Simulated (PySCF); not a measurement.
**CH9NOSi2: geometry relaxation (part 2 of 2)**

Continued. System: CH9NOSi2, SMILES CN([SiH3])[SiH2]O. Method: PBE0-D3(BJ)/def2-SVP geometry optimisation, gas phase (PySCF 2.14.0). It belongs to a series of runs on one base structure; here: constitutional isomer.

Geometry of the input (Å):
```
C  -1.0309  -1.3441  0.2449
N  -0.1900  -0.1724  0.3938
Si -1.0066  1.3445  0.6522
Si 1.4841  -0.3741  -0.1601
O  2.3693  0.8906  0.2208
H  -1.4677  -1.3734  -0.7732
H  -1.8734  -1.2657  0.9433
H  -0.4798  -2.2302  0.4252
H  -1.7542  1.7854  -0.4964
H  -1.9051  1.1230  1.7966
H  0.0248  2.3298  1.0146
H  1.5945  -0.4004  -1.6021
H  1.8954  -1.5882  0.4922
H  2.3325  1.2600  1.1205
```

Trajectory as extended XYZ, continued:
```
14
Properties=species:S:1:pos:R:3:forces:R:3 step=11 energy=-20457.62589
C    -0.9680   -1.3705    0.2754   -0.0130   0.0008   0.0057
N    -0.2060   -0.1346    0.1569    0.0053  -0.0056   0.0042
Si   -1.0767    1.3646    0.3841   -0.0040  -0.0046  -0.0204
Si    1.5057   -0.1409   -0.1580    0.0326   0.0386   0.0244
O     2.3590    0.6282    1.0513   -0.0559  -0.0309  -0.0152
H    -1.6212   -1.5472   -0.5982   -0.0073   0.0096   0.0083
H    -1.6113   -1.3696    1.1737    0.0026  -0.0008   0.0053
H    -0.2971   -2.2392    0.3616    0.0073  -0.0086  -0.0123
H    -2.2683    1.4319   -0.5195   -0.0021   0.0016  -0.0055
H    -1.5765    1.4912    1.7909   -0.0015  -0.0009   0.0003
H    -0.1424    2.4862    0.0805    0.0018  -0.0001   0.0030
H     1.8766    0.6195   -1.3805    0.0096   0.0096   0.0094
H     1.8761   -1.5836   -0.2921   -0.0150  -0.0104   0.0056
H     2.1422    0.3462    1.9458    0.0396   0.0017  -0.0128
14
Properties=species:S:1:pos:R:3:forces:R:3 step=12 energy=-20457.62954
C    -0.9576   -1.3645    0.2838   -0.0017   0.0508   0.0310
N    -0.2058   -0.1235    0.1466   -0.0371   0.0407  -0.0275
Si   -1.0975    1.3687    0.3447    0.0373  -0.0267  -0.0009
Si    1.5102   -0.1092   -0.1394    0.0122  -0.0127   0.0129
O     2.3682    0.5433    1.1317   -0.0348  -0.0120   0.0297
H    -1.6495   -1.5278   -0.5619   -0.0055   0.0043   0.0042
H    -1.5596   -1.3802    1.2107    0.0073  -0.0077   0.0002
H    -0.2807   -2.2302    0.3246    0.0245  -0.0399  -0.0160
H    -2.3098    1.3715   -0.5317   -0.0152   0.0101  -0.0114
H    -1.5624    1.5452    1.7581   -0.0147   0.0032  -0.0043
H    -0.1893    2.4921   -0.0260   -0.0035   0.0049   0.0096
H     1.8900    0.7611   -1.2827   -0.0113  -0.0127  -0.0054
H     1.8707   -1.5395   -0.3840    0.0060  -0.0095  -0.0138
H     2.1651    0.1753    1.9975    0.0365   0.0071  -0.0084
14
Properties=species:S:1:pos:R:3:forces:R:3 step=13 energy=-20457.63186
C    -0.9527   -1.3569    0.2924    0.0075   0.0613   0.0465
N    -0.2068   -0.1129    0.1476   -0.0483   0.0490  -0.0416
Si   -1.1134    1.3738    0.3231    0.0510  -0.0326   0.0056
Si    1.5109   -0.0930   -0.1267   -0.0037  -0.0290   0.0027
O     2.3824    0.4890    1.1682   -0.0252   0.0023   0.0528
H    -1.6755   -1.5041   -0.5299   -0.0039   0.0013   0.0018
H    -1.5199   -1.3908    1.2407    0.0085  -0.0100  -0.0018
H    -0.2743   -2.2223    0.2905    0.0254  -0.0440  -0.0189
H    -2.3246    1.3442   -0.5546   -0.0153   0.0126  -0.0120
H    -1.5814    1.5718    1.7324   -0.0184   0.0007  -0.0050
H    -0.2169    2.5003   -0.0656   -0.0044   0.0064   0.0092
H     1.8876    0.8351   -1.2239   -0.0137  -0.0196  -0.0115
H     1.8632   -1.5130   -0.4353    0.0144  -0.0046  -0.0211
H     2.2135    0.0607    2.0131    0.0260   0.0061  -0.0066
14
Properties=species:S:1:pos:R:3:forces:R:3 step=14 energy=-20457.63596
C    -0.9399   -1.3424    0.3097    0.0267   0.0357   0.0568
N    -0.2104   -0.0911    0.1470   -0.0458   0.0442  -0.0569
Si   -1.1443    1.3832    0.2755    0.0358  -0.0146   0.0095
Si    1.5117   -0.0590   -0.0933   -0.0120  -0.0348  -0.0021
O     2.3955    0.3767    1.2491   -0.0012   0.0105   0.0469
H    -1.7308   -1.4558   -0.4530   -0.0030  -0.0009   0.0028
H    -1.4233   -1.4209    1.3011    0.0077  -0.0076  -0.0031
H    -0.2640   -2.2049    0.2082    0.0107  -0.0245  -0.0182
H    -2.3428    1.3007   -0.6175   -0.0046   0.0132  -0.0074
H    -1.6382    1.6171    1.6703   -0.0181  -0.0083  -0.0032
H    -0.2645    2.5166   -0.1306   -0.0088   0.0072   0.0071
H     1.8802    0.9829   -1.0844   -0.0081  -0.0208  -0.0209
H     1.8617   -1.4434   -0.5393    0.0187   0.0064  -0.0115
H     2.3013   -0.1774    2.0292    0.0020  -0.0056   0.0004
14
Properties=species:S:1:pos:R:3:forces:R:3 step=15 energy=-20457.63870
C    -0.9292   -1.3266    0.3255    0.0260  -0.0005   0.0475
N    -0.2135   -0.0702    0.1460   -0.0165   0.0321  -0.0512
Si   -1.1698    1.3920    0.2401    0.0143  -0.0075   0.0161
Si    1.5125   -0.0388   -0.0665   -0.0227  -0.0284  -0.0124
O     2.4020    0.2898    1.3017    0.0192   0.0268   0.0247
H    -1.7801   -1.4103   -0.3736   -0.0030  -0.0022   0.0041
H    -1.3303   -1.4452    1.3491    0.0056  -0.0016  -0.0001
H    -0.2668   -2.1851    0.1313   -0.0038  -0.0020  -0.0063
H    -2.3394    1.2868   -0.6894    0.0061   0.0124  -0.0030
H    -1.7157    1.6240    1.6160   -0.0100  -0.0120   0.0001
H    -0.2989    2.5408   -0.1395   -0.0018   0.0035   0.0005
H     1.8788    1.0698   -0.9819   -0.0031  -0.0097  -0.0150
H     1.8622   -1.3916   -0.6022    0.0112   0.0095  -0.0044
H     2.3801   -0.3530    2.0155   -0.0215  -0.0205  -0.0005
14
Properties=species:S:1:pos:R:3:forces:R:3 step=16 energy=-20457.64049
C    -0.9241   -1.3188    0.3364    0.0117  -0.0224   0.0332
N    -0.2149   -0.0614    0.1407    0.0040   0.0058  -0.0481
Si   -1.1757    1.3973    0.2318   -0.0075  -0.0011   0.0125
Si    1.5116   -0.0379   -0.0671   -0.0179  -0.0128  -0.0087
O     2.3988    0.2646    1.3087    0.0276   0.0343   0.0122
H    -1.8016   -1.3953   -0.3299   -0.0037   0.0000   0.0020
H    -1.2858   -1.4478    1.3733    0.0029  -0.0012   0.0046
H    -0.2713   -2.1765    0.1062   -0.0113   0.0127   0.0023
H    -2.3261    1.3046   -0.7231    0.0096   0.0082  -0.0016
H    -1.7541    1.6069    1.5982    0.0004  -0.0114   0.0004
H    -0.3031    2.5553   -0.1138    0.0079  -0.0006  -0.0017
H     1.8823    1.0783   -0.9714   -0.0007   0.0003  -0.0009
H     1.8598   -1.3849   -0.6185    0.0019   0.0071  -0.0041
H     2.3960   -0.4022    2.0005   -0.0250  -0.0189  -0.0021
14
Properties=species:S:1:pos:R:3:forces:R:3 step=17 energy=-20457.64237
C    -0.9147   -1.3112    0.3523    0.0011  -0.0324  -0.0002
N    -0.2162   -0.0540    0.1207    0.0096  -0.0141  -0.0185
Si   -1.1799    1.4015    0.2126   -0.0300   0.0240  -0.0029
Si    1.5119   -0.0291   -0.0670   -0.0031  -0.0028  -0.0021
O     2.3808    0.2167    1.3328    0.0275   0.0185  -0.0071
H    -1.8289   -1.3831   -0.2632   -0.0021   0.0022   0.0031
H    -1.2174   -1.4460    1.4073    0.0020   0.0024   0.0062
H    -0.2790   -2.1694    0.0784   -0.0074   0.0170   0.0067
H    -2.3162    1.3236   -0.7605    0.0097   0.0002   0.0009
H    -1.7814    1.5914    1.5720    0.0076  -0.0075   0.0025
H    -0.3042    2.5645   -0.1071    0.0051  -0.0024   0.0013
H     1.8896    1.1181   -0.9280   -0.0024   0.0066   0.0057
H     1.8694   -1.3533   -0.6650   -0.0028  -0.0019   0.0048
H     2.3784   -0.4876    1.9865   -0.0148  -0.0098  -0.0003
14
Properties=species:S:1:pos:R:3:forces:R:3 step=18 energy=-20457.64245
C    -0.9146   -1.3131    0.3555   -0.0040  -0.0089   0.0059
N    -0.2172   -0.0564    0.1157    0.0099  -0.0201  -0.0185
Si   -1.1771    1.4013    0.2165   -0.0138   0.0094  -0.0006
Si    1.5106   -0.0329   -0.0768   -0.0088   0.0042  -0.0002
O     2.3792    0.2318    1.3200    0.0253   0.0049  -0.0102
H    -1.8293   -1.3904   -0.2586   -0.0006   0.0033   0.0016
H    -1.2163   -1.4401    1.4118   -0.0002  -0.0015   0.0036
H    -0.2780   -2.1719    0.0876   -0.0029   0.0072   0.0025
H    -2.3106    1.3389   -0.7604    0.0029  -0.0011  -0.0003
H    -1.7796    1.5770    1.5773    0.0036  -0.0011   0.0016
H    -0.2953    2.5633   -0.0899    0.0031  -0.0010   0.0014
H     1.8892    1.1020   -0.9538   -0.0032   0.0059   0.0081
H     1.8670   -1.3650   -0.6578   -0.0032  -0.0013   0.0039
H     2.3639   -0.4622    1.9849   -0.0079   0.0002   0.0012
14
Properties=species:S:1:pos:R:3:forces:R:3 step=19 energy=-20457.64240
C    -0.9157   -1.3162    0.3602   -0.0038   0.0157   0.0040
N    -0.2180   -0.0612    0.1104    0.0010  -0.0114   0.0012
Si   -1.1744    1.3988    0.2221    0.0097  -0.0036  -0.0007
Si    1.5092   -0.0365   -0.0889   -0.0087   0.0035  -0.0047
O     2.3836    0.2515    1.3001    0.0118  -0.0102  -0.0020
H    -1.8296   -1.3984   -0.2544   -0.0008  -0.0001   0.0013
H    -1.2186   -1.4337    1.4174    0.0007  -0.0020  -0.0002
H    -0.2783   -2.1764    0.1008    0.0034  -0.0065  -0.0025
H    -2.3073    1.3506   -0.7557   -0.0044  -0.0017  -0.0009
H    -1.7739    1.5612    1.5857   -0.0017   0.0042   0.0005
H    -0.2871    2.5593   -0.0740   -0.0012   0.0010   0.0010
H     1.8858    1.0860   -0.9826   -0.0060   0.0031   0.0021
H     1.8632   -1.3771   -0.6510    0.0004  -0.0009   0.0007
H     2.3531   -0.4258    1.9818   -0.0003   0.0088   0.0001
```

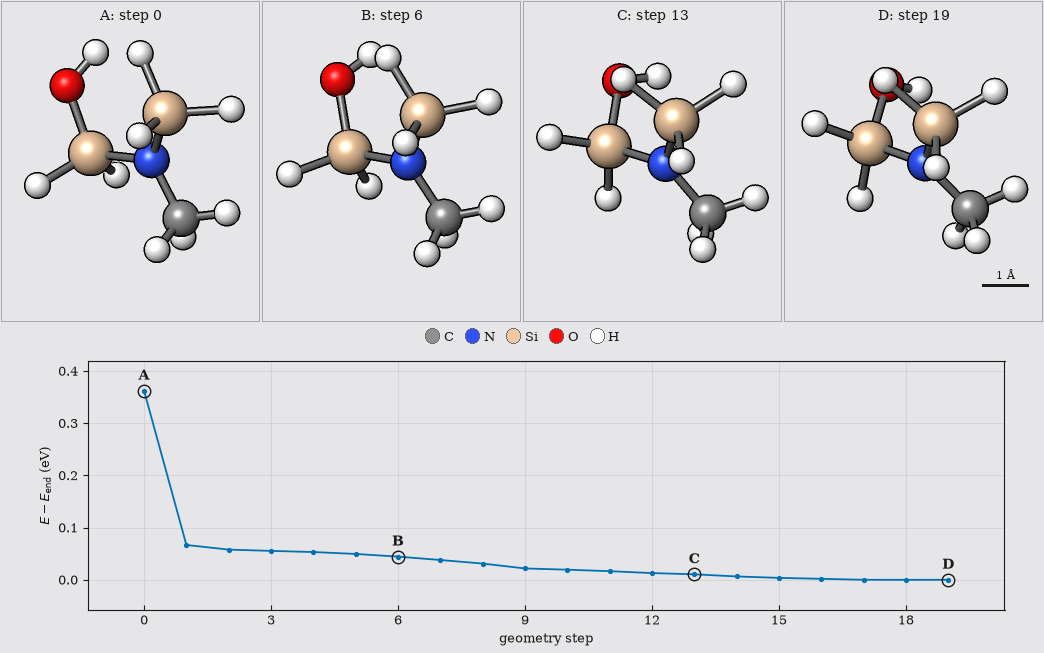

Fig. 1: Frames of the relaxation (ball-and-stick view, seen at a tilt) above the curves, on which the letters mark them (steps are counted from 0).

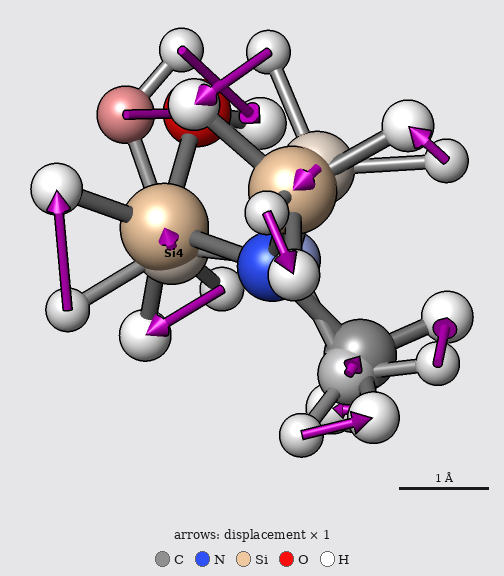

Fig. 2: Start (faint) and end (solid) with the displacements as pink arrows, at true length (ball-and-stick view, seen at a tilt). The two geometries are laid on each other by the best rigid fit. H14 moves most after the best rigid fit: 1.76 Å. Largest moves by element: H 1.76 Å, O 1.09 Å, Si 0.49 Å, C 0.29 Å, N 0.29 Å. Among the contacts that change: Si4–O5 1.590 → 1.666 Å, Si3–H9 1.440 → 1.497 Å, C1–H8 1.059 → 1.102 Å, Si4–H12 1.446 → 1.483 Å. Among the angles that change: N2–Si3–H10 105.7° → 111.6°, C1–N2–Si4 115.0° → 120.5°, N2–Si4–O5 111.1° → 115.3°. The energy falls by 0.362 eV in 19 geometry steps. The largest force component goes from 2.5 to 0.016 eV/Å. (Atoms are counted from 1 in the order of the input.)

Summary:

```csv
quantity,value
outcome,converged
total energy,−751.804498 hartree
dipole moment,2.14 D
point group,C1
hardware,"1 CPU thread, shared host"
wall time,2.1 min
peak memory,0.49 GiB
```

Hardware: one thread of Arm Neoverse V1. The machine was shared with other jobs.
